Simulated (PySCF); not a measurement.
# CH4F2OSi: geometry relaxation

System: CH4F2OSi, SMILES OC(F)(F)[SiH3].
Method: PBE0-D3(BJ)/def2-SVP geometry optimisation, gas phase (PySCF 2.14.0).

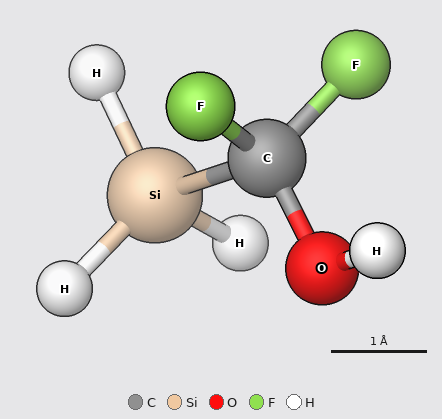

*The structure as given in the input (ball-and-stick view, seen at a tilt).*

Input:
```
{"job": {"xc": "PBE0", "basis": "def2-SVP", "d3": "d3bj", "grid": 2, "kind": "geom", "shake": 0.01}, "charge": 0, "multiplicity": 1}
C      0.483075    -0.474268     0.213493
Si    -0.657963     1.081099    -0.186952
O     -0.063716    -1.541524    -0.399831
F      1.803287    -0.252528    -0.187390
F      0.585311    -0.675429     1.554172
H     -1.969821     0.734337     0.337176
H     -0.606521     1.200625    -1.637869
H     -0.024709     2.224839     0.495643
H      0.495305    -2.320299    -0.196993
```

The first line tells a small driver script what to run in PySCF; the rest is the geometry in Å.

Run as:
```bash
OMP_NUM_THREADS=1 python <driver script> task.json out
```

Output:
```
step   0  E = -604.13960300  max force = 0.025984
step   1  E = -604.14249811  max force = 0.013205
step   2  E = -604.14297566  max force = 0.006135
step   3  E = -604.14315237  max force = 0.002126
step   4  E = -604.14324019  max force = 0.001593
step   5  E = -604.14326551  max force = 0.000869
step   6  E = -604.14328508  max force = 0.000559
step   7  E = -604.14330075  max force = 0.001086
step   8  E = -604.14331376  max force = 0.001068
step   9  E = -604.14331901  max force = 0.000527
step  10  E = -604.14332024  max force = 0.000093
optimisation converged
```

Trajectory as extended XYZ (Å, eV, eV/Å), 11 frames, from step=0 to step=10:
```
9
Properties=species:S:1:pos:R:3:forces:R:3 step=0 energy=-16439.47595
C     0.4831   -0.4743    0.2135    0.1372   1.1809  -0.2420
Si   -0.6580    1.0811   -0.1870    1.3362  -0.9117   0.4447
O    -0.0637   -1.5415   -0.3998    0.7970  -0.5032   0.2011
F     1.8033   -0.2525   -0.1874   -1.0676  -0.3792   0.0792
F     0.5853   -0.6754    1.5542   -0.0364  -0.1739   0.0017
H    -1.9698    0.7343    0.3372   -0.6582   0.0196   0.1795
H    -0.6065    1.2006   -1.6379   -0.1518   0.2106  -0.6139
H    -0.0247    2.2248    0.4956   -0.0542   0.3126   0.0912
H     0.4953   -2.3203   -0.1970   -0.3021   0.2445  -0.1414
9
Properties=species:S:1:pos:R:3:forces:R:3 step=1 energy=-16439.55473
C     0.4239   -0.4830    0.2698   -0.3115  -0.6790   0.2110
Si   -0.5327    1.0692   -0.3216   -0.2508   0.1415   0.0691
O     0.0350   -1.5967   -0.3961   -0.1451   0.2641  -0.1343
F     1.7620   -0.3521    0.1851    0.5212   0.2285  -0.0713
F     0.1766   -0.6518    1.6098    0.0305   0.1086   0.0023
H    -1.9467    0.8641    0.1052    0.0154   0.0283  -0.0641
H    -0.4439    1.2240   -1.7976    0.0692  -0.0184  -0.0291
H     0.0381    2.2529    0.3818    0.0336  -0.0331  -0.0359
H     0.5310   -2.3505   -0.0455    0.0374  -0.0404   0.0522
9
Properties=species:S:1:pos:R:3:forces:R:3 step=2 energy=-16439.56772
C     0.4278   -0.4920    0.2799   -0.3155   0.0545   0.0602
Si   -0.5428    1.0651   -0.3132   -0.0213   0.0001   0.0289
O     0.0248   -1.5899   -0.3997    0.1505   0.1226   0.1299
F     1.7734   -0.3301    0.1758    0.0259  -0.0454  -0.0241
F     0.1942   -0.6516    1.6231    0.1233  -0.0741  -0.1425
H    -1.9632    0.8746    0.0916   -0.0041   0.0046  -0.0306
H    -0.4269    1.2051   -1.7904    0.0365  -0.0030  -0.0052
H     0.0370    2.2463    0.3832    0.0120   0.0063  -0.0101
H     0.5190   -2.3514   -0.0595   -0.0073  -0.0655  -0.0064
9
Properties=species:S:1:pos:R:3:forces:R:3 step=3 energy=-16439.57253
C     0.4224   -0.4924    0.2842   -0.1093   0.0418   0.0867
Si   -0.5510    1.0672   -0.3080    0.0589  -0.0392  -0.0036
O     0.0243   -1.5888   -0.3940    0.0465  -0.0131   0.0329
F     1.7696   -0.3247    0.1640   -0.0271   0.0140  -0.0387
F     0.2147   -0.6646    1.6271    0.0445  -0.0274  -0.0731
H    -1.9772    0.8869    0.0775   -0.0080  -0.0059  -0.0107
H    -0.4122    1.1989   -1.7849    0.0175   0.0006   0.0093
H     0.0332    2.2477    0.3855   -0.0021   0.0066   0.0045
H     0.5196   -2.3542   -0.0606   -0.0209   0.0226  -0.0072
9
Properties=species:S:1:pos:R:3:forces:R:3 step=4 energy=-16439.57492
C     0.4152   -0.4920    0.2888    0.0295   0.0402   0.0604
Si   -0.5546    1.0657   -0.3021    0.0415   0.0006  -0.0258
O     0.0180   -1.5869   -0.3879   -0.0331  -0.0819  -0.0338
F     1.7607   -0.3118    0.1432   -0.0156   0.0185  -0.0177
F     0.2363   -0.6755    1.6308    0.0063  -0.0004  -0.0005
H    -1.9872    0.8911    0.0614   -0.0080  -0.0027  -0.0018
H    -0.3899    1.1916   -1.7768    0.0013   0.0062   0.0067
H     0.0286    2.2461    0.3930   -0.0151   0.0009   0.0124
H     0.5162   -2.3522   -0.0595   -0.0067   0.0186   0.0001
9
Properties=species:S:1:pos:R:3:forces:R:3 step=5 energy=-16439.57561
C     0.4133   -0.4925    0.2901    0.0447   0.0159   0.0205
Si   -0.5548    1.0657   -0.3008    0.0134   0.0004  -0.0147
O     0.0129   -1.5894   -0.3834   -0.0316  -0.0363  -0.0228
F     1.7571   -0.3066    0.1303   -0.0107   0.0013  -0.0096
F     0.2491   -0.6782    1.6326   -0.0036   0.0107   0.0093
H    -1.9906    0.8907    0.0512   -0.0029  -0.0016  -0.0023
H    -0.3785    1.1944   -1.7736    0.0006   0.0051   0.0025
H     0.0221    2.2456    0.4005   -0.0119  -0.0033   0.0129
H     0.5127   -2.3536   -0.0560    0.0021   0.0078   0.0042
9
Properties=species:S:1:pos:R:3:forces:R:3 step=6 energy=-16439.57614
C     0.4133   -0.4928    0.2899    0.0287  -0.0047  -0.0278
Si   -0.5544    1.0654   -0.3006   -0.0146   0.0011   0.0018
O     0.0062   -1.5923   -0.3777   -0.0127   0.0113   0.0058
F     1.7552   -0.3051    0.1146   -0.0027  -0.0139   0.0021
F     0.2629   -0.6760    1.6336   -0.0034   0.0138   0.0130
H    -1.9931    0.8867    0.0389    0.0017  -0.0025  -0.0042
H    -0.3666    1.2020   -1.7710    0.0027   0.0039  -0.0007
H     0.0122    2.2431    0.4126   -0.0049  -0.0032   0.0086
H     0.5076   -2.3549   -0.0495    0.0052  -0.0057   0.0014
9
Properties=species:S:1:pos:R:3:forces:R:3 step=7 energy=-16439.57657
C     0.4152   -0.4925    0.2881    0.0067  -0.0202  -0.0559
Si   -0.5541    1.0652   -0.3009   -0.0273   0.0010   0.0148
O    -0.0011   -1.5950   -0.3709    0.0066   0.0404   0.0266
F     1.7553   -0.3076    0.0986    0.0024  -0.0195   0.0064
F     0.2771   -0.6693    1.6336   -0.0029   0.0108   0.0164
H    -1.9950    0.8790    0.0258    0.0039  -0.0041  -0.0053
H    -0.3553    1.2130   -1.7687    0.0046   0.0034  -0.0024
H    -0.0001    2.2398    0.4273    0.0012  -0.0017   0.0016
H     0.5014   -2.3567   -0.0420    0.0048  -0.0099  -0.0023
9
Properties=species:S:1:pos:R:3:forces:R:3 step=8 energy=-16439.57692
C     0.4183   -0.4917    0.2851   -0.0101  -0.0215  -0.0549
Si   -0.5543    1.0651   -0.3013   -0.0227   0.0005   0.0186
O    -0.0086   -1.5969   -0.3630    0.0144   0.0400   0.0300
F     1.7570   -0.3136    0.0825    0.0037  -0.0139   0.0074
F     0.2913   -0.6590    1.6331   -0.0006   0.0041   0.0152
H    -1.9966    0.8679    0.0124    0.0032  -0.0048  -0.0047
H    -0.3447    1.2265   -1.7660    0.0044   0.0027  -0.0021
H    -0.0140    2.2360    0.4429    0.0047   0.0006  -0.0045
H     0.4950   -2.3582   -0.0348    0.0032  -0.0077  -0.0049
9
Properties=species:S:1:pos:R:3:forces:R:3 step=9 energy=-16439.57707
C     0.4202   -0.4912    0.2832   -0.0096  -0.0103  -0.0271
Si   -0.5550    1.0650   -0.3011   -0.0085   0.0000   0.0108
O    -0.0118   -1.5970   -0.3589    0.0077   0.0173   0.0159
F     1.7587   -0.3182    0.0760    0.0020  -0.0043   0.0031
F     0.2972   -0.6526    1.6328   -0.0001  -0.0002   0.0093
H    -1.9973    0.8605    0.0067    0.0010  -0.0032  -0.0025
H    -0.3408    1.2336   -1.7645    0.0022   0.0016  -0.0008
H    -0.0207    2.2346    0.4494    0.0033   0.0011  -0.0046
H     0.4929   -2.3586   -0.0329    0.0021  -0.0020  -0.0042
9
Properties=species:S:1:pos:R:3:forces:R:3 step=10 energy=-16439.57710
C     0.4206   -0.4909    0.2828   -0.0026  -0.0007  -0.0048
Si   -0.5557    1.0649   -0.3006   -0.0001  -0.0001   0.0027
O    -0.0121   -1.5966   -0.3579   -0.0003   0.0004   0.0035
F     1.7592   -0.3195    0.0756    0.0001   0.0007   0.0005
F     0.2978   -0.6510    1.6331   -0.0001  -0.0008   0.0028
H    -1.9977    0.8579    0.0064   -0.0002  -0.0012  -0.0007
H    -0.3410    1.2347   -1.7640    0.0004   0.0005   0.0001
H    -0.0218    2.2349    0.4496    0.0008   0.0006  -0.0017
H     0.4941   -2.3582   -0.0342    0.0018   0.0007  -0.0023
```

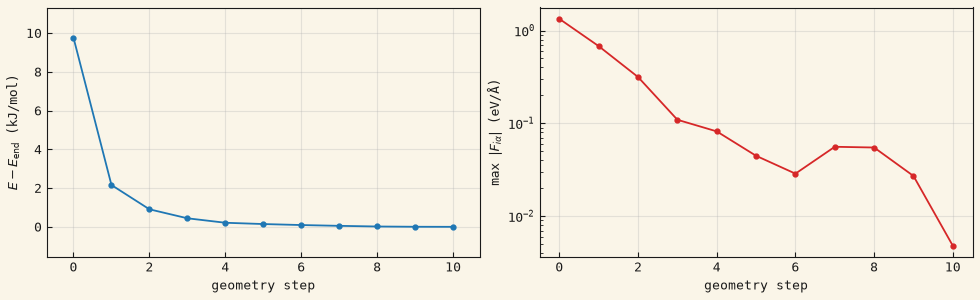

*Progress of the relaxation, step by step (steps are counted from 0).*

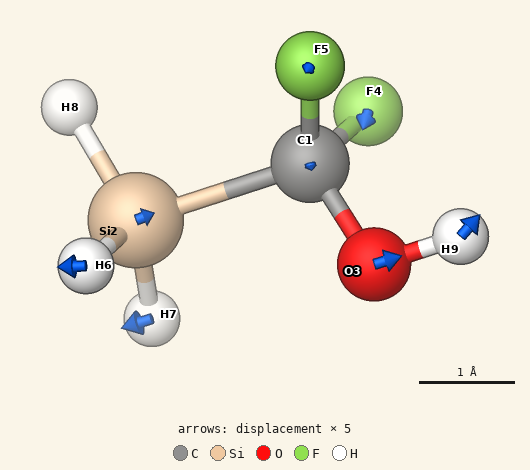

*The starting structure with the displacements as blue arrows, magnified 5 times (ball-and-stick view, seen at a tilt). The two geometries are laid on each other by the best rigid fit.*

The largest move after the best rigid fit is that of H7, 0.073 Å. By element the largest moves are H 0.073 Å, O 0.063 Å, F 0.049 Å, Si 0.044 Å, C 0.017 Å. Distances before and after: C1–Si2 1.970 → 1.927 Å, Si2–H6 1.455 → 1.489 Å, C1–F4 1.397 → 1.365 Å, Si2–H7 1.457 → 1.489 Å. Among the angles that change: C1–Si2–H7 104.3° → 108.5°, Si2–C1–O3 107.3° → 110.8°, C1–Si2–H6 105.1° → 108.4°. Over 10 geometry steps the energy falls by 9.76 kJ/mol. Largest force component: 1.3 eV/Å at the start, 0.0048 eV/Å at the end. (Atoms are counted from 1 in the order of the input.)

Summary:

```csv
quantity,value
outcome,converged
total energy,−604.143320 hartree
dipole moment,0.73 D
point group,Cs
hardware,"1 CPU thread, shared host"
wall time,47 s
peak memory,0.49 GiB
```

Hardware: one thread of Arm Neoverse V1. The machine was shared with other jobs.
